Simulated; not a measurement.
# ZnPb2: one candidate structure, part 3 of 4

Where does ZnPb2 go from the start given, MoSi2 (C11b) type (I4/mmm, No. 139)?

DFT PBE, scalar-relativistic, plane waves, PAW. The steps go on from the part before.

## Step 4: The relaxation

Input file input.yaml:

```yaml
crystal:
  lattice:
    - [-1.7624176093, 1.7624176093, 6.5268443632]
    - [1.7624176093, -1.7624176093, 6.5268443632]
    - [1.7624176093, 1.7624176093, -6.5268443632]
  atoms:
    - { symbol: Zn, position: [0.0, 0.0, 0.0] }
    - { symbol: Pb, position: [0.6456914492, 0.6456914492, 0.0] }
    - { symbol: Pb, position: [0.3543085508, 0.3543085508, 0.0] }
basis:
  ecutwfc: 420
kpoints:
  mp_grid: { grid: [18, 18, 18] }
hamiltonian:
  xc: pbe
scf:
  occupations: { method: gaussian, width: 0.1 }
output:
  forces: true
  stress: true
  eigenvalues: true
relax:
  adjacent_minimum: "off"
  f_tol: 0.01
  max_steps: 80
  cell: { stress_tol: 0.05 }
```

Command:

```bash
$ dft run input.yaml --threads 1 --pin off --max-ram 2560MiB --backend cpu --events-out ev --progress --plain --runs-dir out
```

Standard output:

```text
Warning: RAYON_NUM_THREADS=1 ignored (pool sized by the plan → 1); use --threads N
basis.fft_grid_basis auto: the FFT boxes are laid along the combinations [[1, 0, 1], [0, 1, 1], [0, 0, 1]] of the cell's own vectors, 3.525, 3.525 and 6.987 Å long. The dense box has 24×24×48 points. Along the cell's own vectors, as sized, it would have 48×48×48, 4.00 times as many. Of the 16 symmetry operations that the crystal satisfies within crystal.symmetry.tolerance (time reversal apart; of a slab, those that keep its plane) the dense box along the cell's own vectors carries 16, and the one as laid loses 12 of those. basis.fft_grid_basis: typed keeps the cell's own vectors: state it where this run's energies or levels are differenced outside the engine with another run's, or held beside a run that keeps those vectors.
Engine: dft, x86_64-unknown-linux-gnu
Pseudopotentials: kind: paw
Pseudopotential: Zn, paw, valence charge 12, recommended cutoff 420 eV (normal), Zn.paw
Pseudopotential: Pb, paw, valence charge 14, recommended cutoff 420 eV (normal), Pb.paw
Functional definition: PBE
  parameter kappa = 0.804
  parameter beta = 0.06672455060314922
  exchange = pbe_x(kappa = kappa, mu = beta*pi^2/3)
  correlation = pbe_c(beta = beta)
Crystal: 3 atoms, lattice volume = 81.093 Å³
Basis set: ecut = 420 eV, 1605 PW (Γ), FFT grids on a1+a3, a2+a3, a3, exchange–correlation on 48×48×96 points (8 copies of the dense FFT grid, shifted against one another)
Bands: 24, of which v1, the nominal top of the filled ones, is band 20 counted from 1 (19 counted from 0)
Symmetry: 16 space group operations
Space group: I4/mmm (ITA 139), of the structure as read, at distance tolerance 4.3e-5 Å
k-points: 480 of 5832
Non-local potential: Zn, projectors of the file, l = 0: 2, l = 1: 2, l = 2: 3, l = 3: 1
Non-local potential: Pb, projectors of the file, l = 0: 2, l = 1: 2, l = 2: 2, l = 3: 2
PAW form: soft (Blöchl's): semilocal exchange-correlation on the pseudo side does not see the compensation charge
PAW one-centre angular grid: Zn, 590 points (default); XC on 64 Gauss nodes
PAW one-centre angular grid: Pb, 590 points (default); XC on 64 Gauss nodes
Initial density: superposition of atomic densities (neutral atoms: chi_scale 0, normalization atom), corrected by the library's trained network
Initial wavefunctions: pseudopotential atomic-orbital guess
Functional: x = pbe(κ = 0.804, μ = 0.2195149727645171), c = pbe(β = 0.06672455060314922)
SCF iter   1: F=—  HF=-27131.563336 eV  |F-HF|=—  |Δ(HF+E_count)|=         —  Δρ=1.22e-3  dr2=5.39e-3  ethr=1.77e-3  ⟨swp⟩=6.1  Hψ=53607  notcnv=0
preconditioner: auto → Kerker (q_TF=auto, 2.425 Å⁻¹)  [metal: Δε(μ)=0.005 eV  Ē_g=14.026 eV  σ=0.100 eV  W_gap=0.03  n_scr=20 (ndim 8)  ℏωp=26.1 eV  f_vac=0.000  D(μ)=1.35/eV (n_scr^D=2)]
SCF iter   2: F=—  HF=-27131.560685 eV  |F-HF|=—  |Δ(HF+E_count)|=   2.65e-3  Δρ=8.58e-4  dr2=3.07e-3  ethr=1.35e-5  ⟨swp⟩=2.1  Hψ=21184  notcnv=0
SCF iter   3: F=—  HF=-27131.560218 eV  |F-HF|=—  |Δ(HF+E_count)|=   4.67e-4  Δρ=4.62e-4  dr2=2.03e-4  ethr=7.68e-6  ⟨swp⟩=3.0  Hψ=20187  notcnv=0
SCF iter   4: F=—  HF=-27131.560156 eV  |F-HF|=—  |Δ(HF+E_count)|=   6.21e-5  Δρ=2.63e-4  dr2=4.14e-5  ethr=5.07e-7  ⟨swp⟩=2.8  Hψ=19412  notcnv=0
SCF iter   5: F=—  HF=-27131.560163 eV  |F-HF|=—  |Δ(HF+E_count)|=   7.09e-6  Δρ=1.33e-4  dr2=1.12e-5  ethr=1.04e-7  ⟨swp⟩=2.0  Hψ=20378  notcnv=0
SCF iter   6: F=—  HF=-27131.560159 eV  |F-HF|=—  |Δ(HF+E_count)|=   4.59e-6  Δρ=4.64e-5  dr2=2.23e-6  ethr=2.79e-8  ⟨swp⟩=2.0  Hψ=15455  notcnv=0
SCF iter   7: F=—  HF=-27131.560158 eV  |F-HF|=—  |Δ(HF+E_count)|=   4.10e-7  Δρ=1.17e-5  dr2=1.70e-7  ethr=5.59e-9  ⟨swp⟩=2.0  Hψ=21026  notcnv=0
SCF iter   8: F=-27131.560158 eV  HF=-27131.560158 eV  |F-HF|=1.69e-9  |Δ(HF+E_count)|=   1.44e-8  Δρ=2.30e-6  dr2=5.24e-9  ethr=2.50e-10  ⟨swp⟩=5.8  Hψ=46124  notcnv=0
SCF 1 converged in 8 iterations: F = -27131.560158 eV  dr2 = 5.24e-9
relax step   1: F+E_penalty+E_count = -27131.56015827 eV  Δ(F+E_penalty+E_count) = +0.000e0 eV  max|allowed force component| = 4.448e-2 eV/Å  Δτ_max = 0.0000 Å  P = -0.195 GPa  Ω = 81.093 Å³  (8 SCF iters, dr2 threshold 1.00e-7 eV, accepted)
Crystal: 3 atoms, lattice volume = 80.805 Å³
Basis set: ecut = 420 eV, 1597 PW (Γ), FFT grids on a1+a3, a2+a3, a3, exchange–correlation on 48×48×96 points (8 copies of the dense FFT grid, shifted against one another)
Initial density: handed on by an earlier stage of this run
Initial wavefunctions: those handed on with the density
iter 1 solved again at ethr=4.21e-7 eV; its pass at ethr=3.10e-3 eV (dr2=1.68e-4 eV) is discarded
SCF iter   1: F=—  HF=-27131.561568 eV  |F-HF|=—  |Δ(HF+E_count)|=         —  Δρ=3.61e-4  dr2=1.04e-4  ethr=4.21e-7  ⟨swp⟩=3.5  Hψ=68306  notcnv=0
preconditioner: auto → Kerker (q_TF=auto, 2.427 Å⁻¹)  [metal: Δε(μ)=0.005 eV  Ē_g=14.035 eV  σ=0.100 eV  W_gap=0.03  n_scr=20 (ndim 8)  ℏωp=26.1 eV  f_vac=0.000  D(μ)=1.35/eV (n_scr^D=2)]
SCF iter   2: F=—  HF=-27131.561565 eV  |F-HF|=—  |Δ(HF+E_count)|=   2.58e-6  Δρ=1.88e-4  dr2=3.17e-5  ethr=2.60e-7  ⟨swp⟩=2.4  Hψ=19724  notcnv=0
SCF iter   3: F=—  HF=-27131.561563 eV  |F-HF|=—  |Δ(HF+E_count)|=   1.99e-6  Δρ=1.30e-4  dr2=7.32e-6  ethr=7.93e-8  ⟨swp⟩=2.5  Hψ=20519  notcnv=0
SCF iter   4: F=—  HF=-27131.561559 eV  |F-HF|=—  |Δ(HF+E_count)|=   4.17e-6  Δρ=2.87e-5  dr2=9.83e-7  ethr=1.83e-8  ⟨swp⟩=2.0  Hψ=15028  notcnv=0
SCF iter   5: F=-27131.561559 eV  HF=-27131.561559 eV  |F-HF|=5.98e-8  |Δ(HF+E_count)|=   2.93e-8  Δρ=6.93e-6  dr2=8.72e-8  ethr=7.50e-10  ⟨swp⟩=5.6  Hψ=52880  notcnv=0
SCF 2 converged in 5 iterations: F = -27131.561559 eV  dr2 = 8.72e-8
relax step   2: F+E_penalty+E_count = -27131.56155904 eV  Δ(F+E_penalty+E_count) = -1.401e-3 eV  max|allowed force component| = 1.051e-2 eV/Å  Δτ_max = 0.0095 Å  P = -0.014 GPa  Ω = 80.805 Å³  energy of the carried Pulay correction = +6.042e-5 eV  (5 SCF iters, dr2 threshold 3.00e-7 eV, accepted)
Crystal: 3 atoms, lattice volume = 80.802 Å³
iter 1 solved again at ethr=2.26e-7 eV; its pass at ethr=3.10e-3 eV (dr2=9.03e-5 eV) is discarded
SCF iter   1: F=—  HF=-27131.561796 eV  |F-HF|=—  |Δ(HF+E_count)|=         —  Δρ=1.82e-4  dr2=3.78e-5  ethr=2.26e-7  ⟨swp⟩=3.7  Hψ=70671  notcnv=0
preconditioner: auto → Kerker (q_TF=auto, 2.427 Å⁻¹)  [metal: Δε(μ)=0.002 eV  Ē_g=14.035 eV  σ=0.100 eV  W_gap=0.01  n_scr=20 (ndim 8)  ℏωp=26.1 eV  f_vac=0.000  D(μ)=1.36/eV (n_scr^D=2)]
SCF iter   2: F=—  HF=-27131.561807 eV  |F-HF|=—  |Δ(HF+E_count)|=   1.04e-5  Δρ=1.01e-4  dr2=1.29e-5  ethr=9.45e-8  ⟨swp⟩=1.1  Hψ=12006  notcnv=0
SCF iter   3: F=—  HF=-27131.561806 eV  |F-HF|=—  |Δ(HF+E_count)|=   4.00e-7  Δρ=7.38e-5  dr2=2.86e-6  ethr=3.23e-8  ⟨swp⟩=2.9  Hψ=21014  notcnv=0
SCF iter   4: F=—  HF=-27131.561805 eV  |F-HF|=—  |Δ(HF+E_count)|=   1.58e-6  Δρ=1.72e-5  dr2=2.52e-7  ethr=7.15e-9  ⟨swp⟩=2.0  Hψ=15237  notcnv=0
SCF iter   5: F=-27131.561805 eV  HF=-27131.561805 eV  |F-HF|=1.60e-8  |Δ(HF+E_count)|=   9.10e-9  Δρ=5.13e-6  dr2=2.77e-8  ethr=1.41e-10  ⟨swp⟩=5.4  Hψ=49194  notcnv=0
SCF 3 converged in 5 iterations: F = -27131.561805 eV  dr2 = 2.77e-8
relax step   3: F+E_penalty+E_count = -27131.56180466 eV  Δ(F+E_penalty+E_count) = -2.456e-4 eV  max|allowed force component| = 4.976e-3 eV/Å  Δτ_max = 0.0040 Å  P = -0.002 GPa  Ω = 80.802 Å³  energy of the carried Pulay correction = +6.091e-5 eV  (5 SCF iters, dr2 threshold 5.63e-8 eV, accepted)
Initial wavefunctions: pseudopotential atomic-orbital guess (no wavefunctions were taken with the density)
iter 1 solved again at ethr=2.13e-7 eV; its pass at ethr=3.10e-3 eV (dr2=8.50e-5 eV) is discarded
SCF iter   1: F=—  HF=-27131.561718 eV  |F-HF|=—  |Δ(HF+E_count)|=         —  Δρ=4.76e-5  dr2=7.45e-8  ethr=2.13e-7  ⟨swp⟩=3.5  Hψ=88275  notcnv=0
preconditioner: auto → Kerker (q_TF=auto, 2.427 Å⁻¹)  [metal: Δε(μ)=0.002 eV  Ē_g=14.036 eV  σ=0.100 eV  W_gap=0.01  n_scr=20 (ndim 8)  ℏωp=26.1 eV  f_vac=0.000  D(μ)=1.36/eV (n_scr^D=2)]
SCF iter   2: F=—  HF=-27131.561742 eV  |F-HF|=—  |Δ(HF+E_count)|=   2.48e-5  Δρ=2.51e-5  dr2=4.57e-8  ethr=1.86e-10  ⟨swp⟩=2.1  Hψ=19862  notcnv=0
SCF iter   3: F=—  HF=-27131.561745 eV  |F-HF|=—  |Δ(HF+E_count)|=   2.70e-6  Δρ=1.12e-5  dr2=1.13e-8  ethr=1.14e-10  ⟨swp⟩=2.0  Hψ=14109  notcnv=0
SCF iter   4: F=—  HF=-27131.561746 eV  |F-HF|=—  |Δ(HF+E_count)|=   6.89e-7  Δρ=1.56e-6  dr2=2.21e-9  ethr=2.82e-11  ⟨swp⟩=2.0  Hψ=15312  notcnv=0
SCF iter   5: F=—  HF=-27131.561746 eV  |F-HF|=—  |Δ(HF+E_count)|=   9.71e-9  Δρ=4.05e-7  dr2=2.31e-10  ethr=5.53e-12  ⟨swp⟩=2.0  Hψ=15356  notcnv=0
SCF iter   6: F=-27131.561746 eV  HF=-27131.561746 eV  |F-HF|=1.46e-11  |Δ(HF+E_count)|=  2.18e-11  Δρ=8.86e-8  dr2=6.41e-12  ethr=1.00e-12  ⟨swp⟩=5.1  Hψ=63212  notcnv=0
SCF 4 converged in 6 iterations: F = -27131.561746 eV  dr2 = 6.41e-12
relax step   4: F+E_penalty+E_count = -27131.56174579 eV  Δ(F+E_penalty+E_count) = +5.888e-5 eV  max|allowed force component| = 4.981e-3 eV/Å  Δτ_max = 0.0000 Å  P = -0.002 GPa  Ω = 80.802 Å³  stress off target by 1.53e-2 GPa  SCF on the basis re-selected at this cell (its energy is not comparable with the rows above)  (6 SCF iters)
basis re-selected at this cell: Δ(F+E_penalty+E_count) = +5.888e-5 eV, ΔP = -0.000 GPa vs the last step (what re-selecting the basis moved, of the pressure what is left beyond the Pulay correction that the steps carried, after the strain that the cell walked since its last selection, with what the two solves' SCF thresholds leave and, on support functions, any second-order correction that the steps lacked; it is no measure of the basis error at this ecutwfc). This SCF's stress stands 1.53e-2 GPa from its target on what of the cell is left free (relax.cell.stress_tol is 5.00e-2 GPa) and its largest allowed force component is 4.98e-3 eV/Å (relax.f_tol is 1.00e-2 eV/Å): within both
SCF converged after 6 iterations
Free energy (F): -27131.561746 eV
Harris-Foulkes:  -27131.561746 eV  (|F-HF|=1.46e-11)
Internal energy: -27131.554931 eV  (E = F + TS)
E sigma→0 (E₀):  -27131.558338 eV
Entropy (-TS):   -0.006815 eV (-2.272 meV/atom)
Fermi energy:    10.068302 eV
--- Per-component energies (eV) ---
  E_band       = -55.789555
  E_kinetic    = 707.317318
  E_local      = -3844.227710  (includes V_loc(G=0)·N_el)
  E_nonlocal   = 1311.032828
  E_hartree    = 1574.696136
  E_xc         = -577.940099
  E_vxc        = -315.749588  (∫ρ·V_xc dr)
  E_paw        = -22637.254147  (= ΣΔE_a)
  E_vpaw       = -1063.554479  (= ΣTr[D̂ρ^β])
  E_aug_tail   = -0.000234  (compensation charges beyond the density's cutoff)
  E_ewald      = -3665.179025
  E_smearing   = -0.006815  (= −TS)
  E_closure    = -0.000000  (closes the sum)
  Σ components = -27131.561746   (vs F -27131.561746, Δ=0.00e0)
--- Forces (eV/Å), atoms counted from 1 ---
  atom   1  Zn    -0.00000000     0.00000000     0.00000000
  atom   2  Pb    -0.00000000     0.00000000     0.00498109
  atom   3  Pb    -0.00000000     0.00000000    -0.00498109
  max |Σ_I F_I| component: 6.51e-18 eV/Å
--- Stress (GPa, compression-positive) ---
        0.004478       0.000000       0.000000
        0.000000       0.004478       0.000000
        0.000000       0.000000      -0.015335
  P = ⅓ Tr σ = -0.0021 GPa (-0.021 kbar)
--- Band table (eV; the first three rows and the last of 480) ---
  k-point 0: bands = ["-7.0800", "-7.0433", "-6.9611", "-6.9458", "-6.8824", "-6.8824", "-6.8193", "-6.8144", "-6.8144", "-6.7873", "-1.1109", "1.3859", "2.8197", "2.8348", "2.9477", "2.9477", "2.9971", "4.9350", "12.7668", "13.0988", "13.0988", "13.1093", "13.3988", "13.3988"]
  k-point 1: bands = ["-7.0697", "-7.0340", "-6.9579", "-6.9408", "-6.8853", "-6.8813", "-6.8311", "-6.8159", "-6.8133", "-6.7916", "-1.0370", "1.4286", "2.8259", "2.8435", "2.9450", "2.9663", "2.9927", "5.0127", "11.8568", "12.0025", "12.7318", "13.0195", "14.0482", "14.4257"]
  k-point 2: bands = ["-7.0396", "-7.0070", "-6.9493", "-6.9274", "-6.8935", "-6.8777", "-6.8546", "-6.8204", "-6.8202", "-6.8040", "-0.8161", "1.5524", "2.8442", "2.8654", "2.9368", "2.9800", "3.0226", "5.2466", "10.7411", "11.0378", "11.9353", "12.1995", "14.6832", "15.6923"]
  k-point 479: bands = ["-7.0855", "-7.0377", "-7.0115", "-6.9042", "-6.9042", "-6.8914", "-6.8164", "-6.7918", "-6.7918", "-6.7902", "-0.3708", "-0.1019", "2.8197", "2.8866", "2.9498", "2.9498", "2.9971", "7.6912", "8.7637", "12.1423", "12.1423", "14.9731", "15.3377", "15.3377"]
--- Relaxed structure (3 steps of the walk, 3 accepted, 1 SCFs on fresh bases) ---
  F+E_penalty+E_count = -27131.56174579 eV   max|allowed force component| = 4.981e-3 eV/Å   (the final SCF, on the basis selected at the relaxed cell)
  cell:  # Å, volume = 80.8023 Å³
    - [-1.7674048537058848, 1.7674048537058848, 6.466830925860863]
    - [1.7674048537058848, -1.7674048537058848, 6.466830925860863]
    - [1.7674048537058848, 1.7674048537058848, -6.466830925860863]
  atoms:
    - { symbol: Zn, position: [-2.2148573126670746e-20, -2.2148573126670725e-20, 6.829858081820418e-36] }
    - { symbol: Pb, position: [0.6446585871640548, 0.6446585871640548, -2.18829955512224e-35] }
    - { symbol: Pb, position: [0.35534141283594534, 0.35534141283594534, -3.5151874052059185e-37] }
```

Run time: 4.8 min. Hardware: 1 thread of AMD EPYC 7R43 (Zen 3), shared host; peak memory 0.99 GiB.

Relaxation path:

```
step  energy from step 1 (eV/cell)  largest force component (eV/Å)  pressure (GPa)  volume (Å³)
   1                        0.0000                          0.0445           -0.20        81.09
   2                       -0.0014                          0.0105           -0.01        80.80
   3                       -0.0016                          0.0050            0.00        80.80
   4                       -0.0016                          0.0050            0.00        80.80
```

Step 1 is the start. Step 4 repeats the geometry before it on a plane-wave basis chosen anew for that cell, so its energy need not be comparable with the rows above.

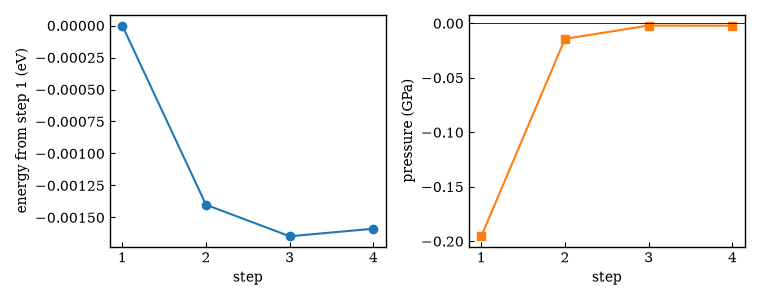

Energy and pressure along the relaxation.

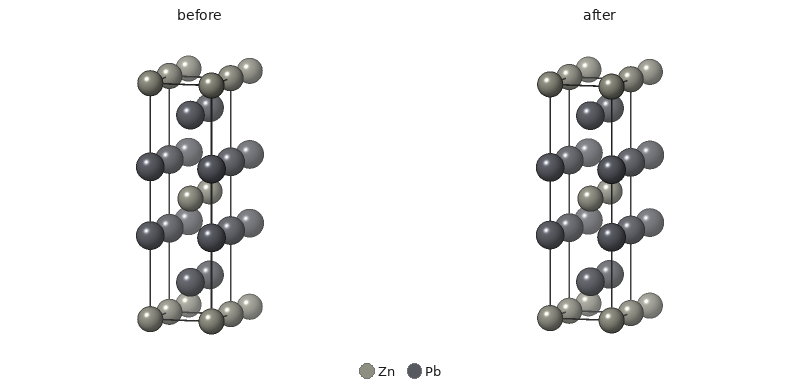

Before and after, at one scale.

Lengths and angles in the start's conventional setting:

|  | before | after | change |
| --- | --- | --- | --- |
| a (Å) | 3.525 | 3.535 | +0.3 % |
| b (Å) | 3.525 | 3.535 | +0.3 % |
| c (Å) | 13.054 | 12.934 | -0.9 % |
| volume (Å³/atom) | 27.03 | 26.93 | -0.4 % |
| shortest distance (Å) | 3.135 | 3.122 | -0.4 % |
| space group (0.01 Å) | I4/mmm | I4/mmm | same |

The run keeps the 16 symmetry operations of the start, so it could not have lowered the symmetry.

(Part 3 of 4 ends here.)
